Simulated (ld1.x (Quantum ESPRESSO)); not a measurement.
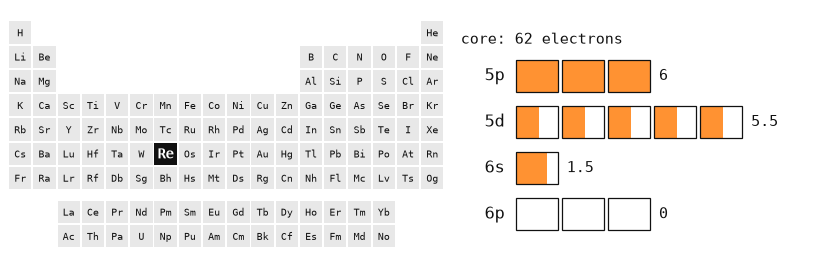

Left, the place of rhenium in the periodic table; right, the valence shells of the reference configuration: a box for each of the 2l + 1 orbitals, shaded by the share of the shell that is filled, with the electron count at the right.

## Re: pseudopotential generation (part 1 of 2)

System: rhenium (Re, Z = 75), core [Kr] 4d10 4f14 5s2, reference valence 5p6 5d5.5 6s1.5 6p0, valence charge 13.
Method: TM potential, BLYP, fully relativistic, made with ld1.x (Quantum ESPRESSO) 7.5.

Log:
```
     Program LD1 v.7.5
     --------------------------- All-electron run ----------------------------

     Re
     dirac relativistic calculation

     atomic number is 75.00
     dft =BLYP   lsd =0 sic =0 latt =0  beta=0.20 tr2=1.0E-14
     Exchange-correlation= BLYP
                           (   1   3   1   3   0   0   0)
     mesh =1275 r(mesh) = 100.23444 a.u. xmin = -7.00 dx = 0.01250
     1 Ry =  13.60569312 eV, c = 137.03599908

     n l j   nl                  e(Ry)          e(Ha)          e(eV)
     Spin orbit split results
     1 0 0.5 1S 1( 2.00)     -5260.2414     -2630.1207    -71569.2297
     2 0 0.5 2S 1( 2.00)      -911.2947      -455.6473    -12398.7956
     2 1 0.5 2P 1( 2.00)      -871.9084      -435.9542    -11862.9182
     2 1 1.5 2P 1( 4.00)      -766.0480      -383.0240    -10422.6142
     3 0 0.5 3S 1( 2.00)      -210.8754      -105.4377     -2869.1058
     3 1 0.5 3P 1( 2.00)      -193.3143       -96.6571     -2630.1744
     3 1 1.5 3P 1( 4.00)      -170.3264       -85.1632     -2317.4081
     4 0 0.5 4S 1( 2.00)       -43.9120       -21.9560      -597.4531
     4 1 0.5 4P 1( 2.00)       -36.5901       -18.2950      -497.8335
     4 1 1.5 4P 1( 4.00)       -31.2238       -15.6119      -424.8213
     3 2 1.5 3D 1( 4.00)      -140.8645       -70.4323     -1916.5597
     3 2 2.5 3D 1( 6.00)      -135.8750       -67.9375     -1848.6742
     5 0 0.5 5S 1( 2.00)        -6.1609        -3.0805       -83.8239
     5 1 0.5 5P 1( 2.00)        -3.9503        -1.9751       -53.7463
     5 1 1.5 5P 1( 4.00)        -3.1442        -1.5721       -42.7789
     4 2 1.5 4D 1( 4.00)       -19.2131        -9.6065      -261.4070
     4 2 2.5 4D 1( 6.00)       -18.2219        -9.1109      -247.9213
     4 3 2.5 4F 1( 6.00)        -3.1052        -1.5526       -42.2481
     4 3 3.5 4F 1( 8.00)        -2.9206        -1.4603       -39.7365
     5 2 1.5 5D 1( 2.20)        -0.3713        -0.1856        -5.0513
     5 2 2.5 5D 1( 3.30)        -0.3091        -0.1546        -4.2061
     6 0 0.5 6S 1( 1.50)        -0.4070        -0.2035        -5.5380
     6 1 0.5 6P 1( 0.00)        -0.1103        -0.0551        -1.5006
     6 1 1.5 6P 1( 0.00)        -0.0769        -0.0384        -1.0461
     Averaged results
     1 0     1S 1( 2.00)     -5260.2414     -2630.1207    -71569.2297
     2 0     2S 1( 2.00)      -911.2947      -455.6473    -12398.7956
     2 1     2P 1( 6.00)      -801.3348      -400.6674    -10902.7155
     3 0     3S 1( 2.00)      -210.8754      -105.4377     -2869.1058
     3 1     3P 1( 6.00)      -177.9890       -88.9945     -2421.6635
     4 0     4S 1( 2.00)       -43.9120       -21.9560      -597.4531
     4 1     4P 1( 6.00)       -33.0126       -16.5063      -449.1587
     3 2     3D 1(10.00)      -137.8708       -68.9354     -1875.8284
     5 0     5S 1( 2.00)        -6.1609        -3.0805       -83.8239
     5 1     5P 1( 6.00)        -3.4129        -1.7064       -46.4347
     4 2     4D 1(10.00)       -18.6184        -9.3092      -253.3156
     4 3     4F 1(14.00)        -2.9997        -1.4998       -40.8129
     5 2     5D 1( 5.50)        -0.3340        -0.1670        -4.5442
     6 0     6S 1( 1.50)        -0.4070        -0.2035        -5.5380
     6 1     6P 1( 0.00)        -0.0880        -0.0440        -1.1976

     final scf error:  5.9E-15 reached in  35 iterations

     Etot =  -33437.493849 Ry,  -16718.746924 Ha, -454940.280105 eV

     Ekin =   37824.994931 Ry,   18912.497465 Ha,  514635.273407 eV
     Encl =  -83667.148668 Ry,  -41833.574334 Ha,-1138349.549255 eV
     Eh   =   13072.552088 Ry,    6536.276044 Ha,  177861.132039 eV
     Exc  =    -667.892199 Ry,    -333.946099 Ha,   -9087.136296 eV

     normalization and overlap integrals

     s(1S/1S) =  1.000000  <r> =   0.0180  <r2> =    0.0004  r(max) =   0.0112
     s(2S/2S) =  1.000000  <r> =   0.0756  <r2> =    0.0068  r(max) =   0.0644
     s(2P/2P) =  1.000000  <r> =   0.0625  <r2> =    0.0049  r(max) =   0.0483
     s(2P/2P) =  1.000000  <r> =   0.0705  <r2> =    0.0061  r(max) =   0.0547
     s(3S/3S) =  1.000000  <r> =   0.1969  <r2> =    0.0445  r(max) =   0.1818
     s(3P/3P) =  1.000000  <r> =   0.1870  <r2> =    0.0408  r(max) =   0.1708
     s(3P/3P) =  1.000000  <r> =   0.2019  <r2> =    0.0473  r(max) =   0.1841
     s(4S/4S) =  1.000000  <r> =   0.4404  <r2> =    0.2192  r(max) =   0.4148
     s(4P/4P) =  1.000000  <r> =   0.4450  <r2> =    0.2256  r(max) =   0.4148
     s(4P/4P) =  1.000000  <r> =   0.4785  <r2> =    0.2605  r(max) =   0.4415
     s(3D/3D) =  1.000000  <r> =   0.1765  <r2> =    0.0366  r(max) =   0.1451
     s(3D/3D) =  1.000000  <r> =   0.1811  <r2> =    0.0384  r(max) =   0.1488
     s(5S/5S) =  1.000000  <r> =   1.0370  <r2> =    1.2088  r(max) =   0.9347
     s(5P/5P) =  1.000000  <r> =   1.1388  <r2> =    1.4705  r(max) =   1.0075
     s(5P/5P) =  1.000000  <r> =   1.2431  <r2> =    1.7547  r(max) =   1.0860
     s(4D/4D) =  1.000000  <r> =   0.4934  <r2> =    0.2823  r(max) =   0.4361
     s(4D/4D) =  1.000000  <r> =   0.5048  <r2> =    0.2953  r(max) =   0.4471
     s(4F/4F) =  1.000000  <r> =   0.5764  <r2> =    0.4134  r(max) =   0.4148
     s(4F/4F) =  1.000000  <r> =   0.5853  <r2> =    0.4268  r(max) =   0.4200
     s(5D/5D) =  1.000000  <r> =   1.9276  <r2> =    4.5511  r(max) =   1.4120
     s(5D/5D) =  1.000000  <r> =   2.0298  <r2> =    5.0862  r(max) =   1.4478
     s(6S/6S) =  1.000000  <r> =   3.1339  <r2> =   11.2779  r(max) =   2.5728
     s(6P/6P) =  1.000000  <r> =   4.5505  <r2> =   24.6142  r(max) =   3.4730
     s(6P/6P) =  1.000000  <r> =   5.2149  <r2> =   32.4567  r(max) =   3.9354

     ------------------------ End of All-electron run ------------------------

     --------------------- Generating NC pseudopotential ---------------------

      Generating local pot.: lloc=2, j= 1.50, matching radius rcloc =   2.2500

      Generating local pot.: lloc=2, j= 2.50, matching radius rcloc =   2.2500

      Computing core charge for nlcc:

       r > 0.96 : true rho core
       r < 0.96 : rho core = a sin(br)/r    a=  21.36  b=   2.72

      Integrated core pseudo-charge :  10.74

     Fully relativistic calculation: |psi|^2

     Wfc 6S LC norm =  0.99995075 SC norm =  0.00004634 missing  0.00000291

     Wfc 5P LC norm =  0.99962210 SC norm =  0.00037785 missing  0.00000005

     Wfc 5P LC norm =  0.99967912 SC norm =  0.00032058 missing  0.00000031

      Wfc   6S  rcut= 2.242  Using Troullier-Martins method

      Wfc   5P  rcut= 1.059  Using Troullier-Martins method

      Wfc   5P  rcut= 1.059  Using Troullier-Martins method

     ------------------- End of pseudopotential generation -------------------

     --------------------------- All-electron run ----------------------------

     Re
     dirac relativistic calculation

     atomic number is 75.00
     dft =BLYP   lsd =0 sic =0 latt =0  beta=0.20 tr2=1.0E-14
     Exchange-correlation= BLYP
                           (   1   3   1   3   0   0   0)
     mesh =1275 r(mesh) = 100.23444 a.u. xmin = -7.00 dx = 0.01250
     1 Ry =  13.60569312 eV, c = 137.03599908

     n l j   nl                  e(Ry)          e(Ha)          e(eV)
     Spin orbit split results
     1 0 0.5 1S 1( 2.00)     -5260.2414     -2630.1207    -71569.2297
     2 0 0.5 2S 1( 2.00)      -911.2947      -455.6473    -12398.7956
     2 1 0.5 2P 1( 2.00)      -871.9084      -435.9542    -11862.9182
     2 1 1.5 2P 1( 4.00)      -766.0480      -383.0240    -10422.6142
     3 0 0.5 3S 1( 2.00)      -210.8754      -105.4377     -2869.1058
     3 1 0.5 3P 1( 2.00)      -193.3143       -96.6571     -2630.1744
     3 1 1.5 3P 1( 4.00)      -170.3264       -85.1632     -2317.4081
     4 0 0.5 4S 1( 2.00)       -43.9120       -21.9560      -597.4531
     4 1 0.5 4P 1( 2.00)       -36.5901       -18.2950      -497.8335
     4 1 1.5 4P 1( 4.00)       -31.2238       -15.6119      -424.8213
     3 2 1.5 3D 1( 4.00)      -140.8645       -70.4323     -1916.5597
     3 2 2.5 3D 1( 6.00)      -135.8750       -67.9375     -1848.6742
     5 0 0.5 5S 1( 2.00)        -6.1609        -3.0805       -83.8239
     5 1 0.5 5P 1( 2.00)        -3.9503        -1.9751       -53.7463
     5 1 1.5 5P 1( 4.00)        -3.1442        -1.5721       -42.7789
     4 2 1.5 4D 1( 4.00)       -19.2131        -9.6065      -261.4070
     4 2 2.5 4D 1( 6.00)       -18.2219        -9.1109      -247.9213
     4 3 2.5 4F 1( 6.00)        -3.1052        -1.5526       -42.2481
     4 3 3.5 4F 1( 8.00)        -2.9206        -1.4603       -39.7365
     5 2 1.5 5D 1( 2.20)        -0.3713        -0.1856        -5.0513
     5 2 2.5 5D 1( 3.30)        -0.3091        -0.1546        -4.2061
     6 0 0.5 6S 1( 1.50)        -0.4070        -0.2035        -5.5380
     6 1 0.5 6P 1( 0.00)        -0.1103        -0.0551        -1.5006
     6 1 1.5 6P 1( 0.00)        -0.0769        -0.0384        -1.0461
     Averaged results
     1 0     1S 1( 2.00)     -5260.2414     -2630.1207    -71569.2297
     2 0     2S 1( 2.00)      -911.2947      -455.6473    -12398.7956
     2 1     2P 1( 6.00)      -801.3348      -400.6674    -10902.7155
     3 0     3S 1( 2.00)      -210.8754      -105.4377     -2869.1058
     3 1     3P 1( 6.00)      -177.9890       -88.9945     -2421.6635
     4 0     4S 1( 2.00)       -43.9120       -21.9560      -597.4531
     4 1     4P 1( 6.00)       -33.0126       -16.5063      -449.1587
     3 2     3D 1(10.00)      -137.8708       -68.9354     -1875.8284
     5 0     5S 1( 2.00)        -6.1609        -3.0805       -83.8239
     5 1     5P 1( 6.00)        -3.4129        -1.7064       -46.4347
     4 2     4D 1(10.00)       -18.6184        -9.3092      -253.3156
     4 3     4F 1(14.00)        -2.9997        -1.4998       -40.8129
     5 2     5D 1( 5.50)        -0.3340        -0.1670        -4.5442
     6 0     6S 1( 1.50)        -0.4070        -0.2035        -5.5380
     6 1     6P 1( 0.00)        -0.0880        -0.0440        -1.1976

     final scf error:  5.9E-15 reached in  35 iterations

     Etot =  -33437.493849 Ry,  -16718.746924 Ha, -454940.280105 eV

     Ekin =   37824.994931 Ry,   18912.497465 Ha,  514635.273407 eV
     Encl =  -83667.148668 Ry,  -41833.574334 Ha,-1138349.549255 eV
     Eh   =   13072.552088 Ry,    6536.276044 Ha,  177861.132039 eV
     Exc  =    -667.892199 Ry,    -333.946099 Ha,   -9087.136296 eV

     normalization and overlap integrals

     s(1S/1S) =  1.000000  <r> =   0.0180  <r2> =    0.0004  r(max) =   0.0112
     s(2S/2S) =  1.000000  <r> =   0.0756  <r2> =    0.0068  r(max) =   0.0644
     s(2P/2P) =  1.000000  <r> =   0.0625  <r2> =    0.0049  r(max) =   0.0483
     s(2P/2P) =  1.000000  <r> =   0.0705  <r2> =    0.0061  r(max) =   0.0547
     s(3S/3S) =  1.000000  <r> =   0.1969  <r2> =    0.0445  r(max) =   0.1818
     s(3P/3P) =  1.000000  <r> =   0.1870  <r2> =    0.0408  r(max) =   0.1708
     s(3P/3P) =  1.000000  <r> =   0.2019  <r2> =    0.0473  r(max) =   0.1841
     s(4S/4S) =  1.000000  <r> =   0.4404  <r2> =    0.2192  r(max) =   0.4148
     s(4P/4P) =  1.000000  <r> =   0.4450  <r2> =    0.2256  r(max) =   0.4148
     s(4P/4P) =  1.000000  <r> =   0.4785  <r2> =    0.2605  r(max) =   0.4415
     s(3D/3D) =  1.000000  <r> =   0.1765  <r2> =    0.0366  r(max) =   0.1451
     s(3D/3D) =  1.000000  <r> =   0.1811  <r2> =    0.0384  r(max) =   0.1488
     s(5S/5S) =  1.000000  <r> =   1.0370  <r2> =    1.2088  r(max) =   0.9347
     s(5P/5P) =  1.000000  <r> =   1.1388  <r2> =    1.4705  r(max) =   1.0075
     s(5P/5P) =  1.000000  <r> =   1.2431  <r2> =    1.7547  r(max) =   1.0860
     s(4D/4D) =  1.000000  <r> =   0.4934  <r2> =    0.2823  r(max) =   0.4361
     s(4D/4D) =  1.000000  <r> =   0.5048  <r2> =    0.2953  r(max) =   0.4471
     s(4F/4F) =  1.000000  <r> =   0.5764  <r2> =    0.4134  r(max) =   0.4148
     s(4F/4F) =  1.000000  <r> =   0.5853  <r2> =    0.4268  r(max) =   0.4200
     s(5D/5D) =  1.000000  <r> =   1.9276  <r2> =    4.5511  r(max) =   1.4120
     s(5D/5D) =  1.000000  <r> =   2.0298  <r2> =    5.0862  r(max) =   1.4478
     s(6S/6S) =  1.000000  <r> =   3.1339  <r2> =   11.2779  r(max) =   2.5728
     s(6P/6P) =  1.000000  <r> =   4.5505  <r2> =   24.6142  r(max) =   3.4730
     s(6P/6P) =  1.000000  <r> =   5.2149  <r2> =   32.4567  r(max) =   3.9354

     ------------------------ End of All-electron run ------------------------

     Computing logarithmic derivative in   2.46276
     Computing logarithmic derivative in   2.46276
     Computing the partial wave expansion
     R is outside the sphere for l=    0 j= 0.50
     R is outside the sphere for l=    1 j= 0.50
     R is outside the sphere for l=    1 j= 1.50
       no projector for channel:   2
       no projector for channel:   2

     ---------------------- Testing the pseudopotential ----------------------

     Re
     dirac relativistic calculation

     atomic number is 75.00   valence charge is 13.00
     dft =BLYP   lsd =0 sic =0 latt =0  beta=0.20 tr2=1.0E-14
     mesh =1275 r(mesh) = 100.23444 xmin = -7.00 dx = 0.01250

     n l  j  nl             e AE (Ry)       e PS (Ry)    De AE-PS (Ry)
     2 1 0.5 5P   1( 2.00)       -3.95028       -3.95022       -0.00006
     2 1 1.5 5P   1( 4.00)       -3.14419       -3.14429        0.00010
     3 2 1.5 5D   1( 2.20)       -0.37127       -0.33299       -0.03827  !
     3 2 2.5 5D   1( 3.30)       -0.30914       -0.33299        0.02385  !
     1 0 0.5 6S   1( 1.50)       -0.40703       -0.40703        0.00000
     3 1 0.5 6P   1( 0.00)       -0.11029       -0.11443        0.00414
     3 1 1.5 6P   1( 0.00)       -0.07689       -0.07451       -0.00238

     eps = 6.1E-15  iter = 10

     Etot =  -33437.493849 Ry,  -16718.746924 Ha, -454940.280105 eV
     Etotps =  -130.718431 Ry,     -65.359215 Ha,   -1778.514854 eV

     Ekin =      42.746972 Ry,      21.373486 Ha,     581.602188 eV
     Encl =    -224.870620 Ry,    -112.435310 Ha,   -3059.520644 eV
     Ehrt =      89.776120 Ry,      44.888060 Ha,    1221.466336 eV
     Ecxc =     -37.626568 Ry,     -18.813284 Ha,    -511.935531 eV
     (Ecc =     -20.458231 Ry,     -10.229116 Ha,    -278.348418 eV)
     Epseu=      -0.744336 Ry,      -0.372168 Ha,     -10.127204 eV

     ---------------------- End of pseudopotential test ----------------------
```

Output of the test run (extracts):
```
     ---------------------- Testing the pseudopotential ----------------------

     Re
     dirac relativistic calculation

     atomic number is 75.00   valence charge is 13.00
     dft =BLYP   lsd =0 sic =0 latt =0  beta=0.20 tr2=1.0E-14
     mesh =1275 r(mesh) = 100.23444 xmin = -7.00 dx = 0.01250

     n l  j  nl             e AE (Ry)       e PS (Ry)    De AE-PS (Ry)
     2 1 0.5 5P   1( 2.00)       -3.95028       -3.95022       -0.00006
     2 1 1.5 5P   1( 4.00)       -3.14419       -3.14429        0.00010
     3 2 1.5 5D   1( 2.20)       -0.37127       -0.33299       -0.03827  !
     3 2 2.5 5D   1( 3.30)       -0.30914       -0.33299        0.02385  !
     1 0 0.5 6S   1( 1.50)       -0.40703       -0.40703        0.00000
     3 1 0.5 6P   1( 0.00)       -0.11029       -0.11443        0.00414
     3 1 1.5 6P   1( 0.00)       -0.07689       -0.07451       -0.00238

     eps = 3.0E-15  iter = 10

     Etot =  -33437.493849 Ry,  -16718.746924 Ha, -454940.280105 eV
     Etotps =  -130.718430 Ry,     -65.359215 Ha,   -1778.514849 eV

     Ekin =      42.746973 Ry,      21.373487 Ha,     581.602198 eV
     Encl =    -224.870620 Ry,    -112.435310 Ha,   -3059.520652 eV
     Ehrt =      89.776120 Ry,      44.888060 Ha,    1221.466341 eV
     Ecxc =     -37.626568 Ry,     -18.813284 Ha,    -511.935532 eV
     (Ecc =     -20.458231 Ry,     -10.229116 Ha,    -278.348418 eV)
     Epseu=      -0.744336 Ry,      -0.372168 Ha,     -10.127204 eV

     ---------------------- End of pseudopotential test ----------------------

     ---------------------- Testing the pseudopotential ----------------------

     Re
     dirac relativistic calculation

     atomic number is 75.00   valence charge is 13.00
     dft =BLYP   lsd =0 sic =0 latt =0  beta=0.20 tr2=1.0E-14
     mesh =1275 r(mesh) = 100.23444 xmin = -7.00 dx = 0.01250

     n l  j  nl             e AE (Ry)       e PS (Ry)    De AE-PS (Ry)
     2 1 0.5 5P   1( 2.00)       -4.02760       -4.03248        0.00488
     2 1 1.5 5P   1( 4.00)       -3.21817       -3.22222        0.00405
     3 2 1.5 5D   1( 2.00)       -0.42366       -0.38493       -0.03873  !
     3 2 2.5 5D   1( 3.00)       -0.35891       -0.38493        0.02602  !
     1 0 0.5 6S   1( 2.00)       -0.42963       -0.42902       -0.00061
     3 1 0.5 6P   1( 0.00)       -0.12114       -0.12603        0.00489
     3 1 1.5 6P   1( 0.00)       -0.08460       -0.08200       -0.00261

     eps = 2.2E-15  iter = 10

     Etot =  -33437.523434 Ry,  -16718.761717 Ha, -454940.682634 eV
     Etotps =  -130.748108 Ry,     -65.374054 Ha,   -1778.918640 eV
     dEtot_ae =      -0.029585 Ry
     dEtot_ps =      -0.029678 Ry,   Delta E=       0.000093 Ry

     Ekin =      41.906317 Ry,      20.953158 Ha,     570.164484 eV
     Encl =    -223.652141 Ry,    -111.826071 Ha,   -3042.942403 eV
     Ehrt =      88.962279 Ry,      44.481140 Ha,    1210.393468 eV
     Ecxc =     -37.499025 Ry,     -18.749513 Ha,    -510.200229 eV
     (Ecc =     -20.458231 Ry,     -10.229116 Ha,    -278.348418 eV)
     Epseu=      -0.465537 Ry,      -0.232769 Ha,      -6.333960 eV

     ---------------------- End of pseudopotential test ----------------------

     ---------------------- Testing the pseudopotential ----------------------

     Re
     dirac relativistic calculation

     atomic number is 75.00   valence charge is 13.00
     dft =BLYP   lsd =0 sic =0 latt =0  beta=0.20 tr2=1.0E-14
     mesh =1275 r(mesh) = 100.23444 xmin = -7.00 dx = 0.01250

     n l  j  nl             e AE (Ry)       e PS (Ry)    De AE-PS (Ry)
     2 1 0.5 5P   1( 2.00)       -4.60180       -4.60136       -0.00044
     2 1 1.5 5P   1( 4.00)       -3.79292       -3.79286       -0.00006
     3 2 1.5 5D   1( 2.00)       -0.98411       -0.94272       -0.04139  !
     3 2 2.5 5D   1( 3.00)       -0.91613       -0.94272        0.02660  !
     1 0 0.5 6S   1( 1.00)       -0.93187       -0.93217        0.00030
     3 1 0.5 6P   1( 0.00)       -0.56067       -0.56923        0.00856  !
     3 1 1.5 6P   1( 0.00)       -0.49793       -0.49270       -0.00523  !

     eps = 5.6E-15  iter = 11

     Etot =  -33436.847595 Ry,  -16718.423798 Ha, -454931.487384 eV
     Etotps =  -130.072453 Ry,     -65.036227 Ha,   -1769.725880 eV
     dEtot_ae =       0.646253 Ry
     dEtot_ps =       0.645977 Ry,   Delta E=       0.000276 Ry

     Ekin =      42.390856 Ry,      21.195428 Ha,     576.756984 eV
     Encl =    -216.347879 Ry,    -108.173939 Ha,   -2943.562845 eV
     Ehrt =      81.885826 Ry,      40.942913 Ha,    1114.113423 eV
     Ecxc =     -37.132313 Ry,     -18.566157 Ha,    -505.210859 eV
     (Ecc =     -20.458231 Ry,     -10.229116 Ha,    -278.348418 eV)
     Epseu=      -0.868944 Ry,      -0.434472 Ha,     -11.822582 eV

     ---------------------- End of pseudopotential test ----------------------

     ---------------------- Testing the pseudopotential ----------------------

     Re
     dirac relativistic calculation

     atomic number is 75.00   valence charge is 13.00
     dft =BLYP   lsd =0 sic =0 latt =0  beta=0.20 tr2=1.0E-14
     mesh =1275 r(mesh) = 100.23444 xmin = -7.00 dx = 0.01250

     n l  j  nl             e AE (Ry)       e PS (Ry)    De AE-PS (Ry)
     2 1 0.5 5P   1( 2.00)       -5.25426       -5.24683       -0.00743  !
     2 1 1.5 5P   1( 4.00)       -4.44466       -4.43926       -0.00540  !
     3 2 1.5 5D   1( 2.00)       -1.61258       -1.56788       -0.04470  !
     3 2 2.5 5D   1( 3.00)       -1.54079       -1.56788        0.02708  !
     1 0 0.5 6S   1( 0.00)       -1.48493       -1.48674        0.00181
     3 1 0.5 6P   1( 0.00)       -1.05964       -1.07233        0.01269  !
     3 1 1.5 6P   1( 0.00)       -0.97341       -0.96552       -0.00789  !

     eps = 3.5E-16  iter =  9

     Etot =  -33435.642862 Ry,  -16717.821431 Ha, -454915.096155 eV
     Etotps =  -128.866735 Ry,     -64.433367 Ha,   -1753.321246 eV
     dEtot_ae =       1.850986 Ry
     dEtot_ps =       1.851696 Ry,   Delta E=      -0.000710 Ry

     Ekin =      42.866777 Ry,      21.433389 Ha,     583.232214 eV
     Encl =    -208.034086 Ry,    -104.017043 Ha,   -2830.447939 eV
     Ehrt =      74.484221 Ry,      37.242111 Ha,    1013.409455 eV
     Ecxc =     -36.724929 Ry,     -18.362464 Ha,    -499.668111 eV
     (Ecc =     -20.458231 Ry,     -10.229116 Ha,    -278.348418 eV)
     Epseu=      -1.458718 Ry,      -0.729359 Ha,     -19.846866 eV

     ---------------------- End of pseudopotential test ----------------------
```

(Continued in part 2.) Outcome of the run: generated, with a ghost state; no spin-orbit splitting in 5d; the pseudo-atom misses its reference levels by up to 0.52 eV (5d).

Time and hardware: the run behind this needed 3.4 s of wall time on one thread (processor not recorded).
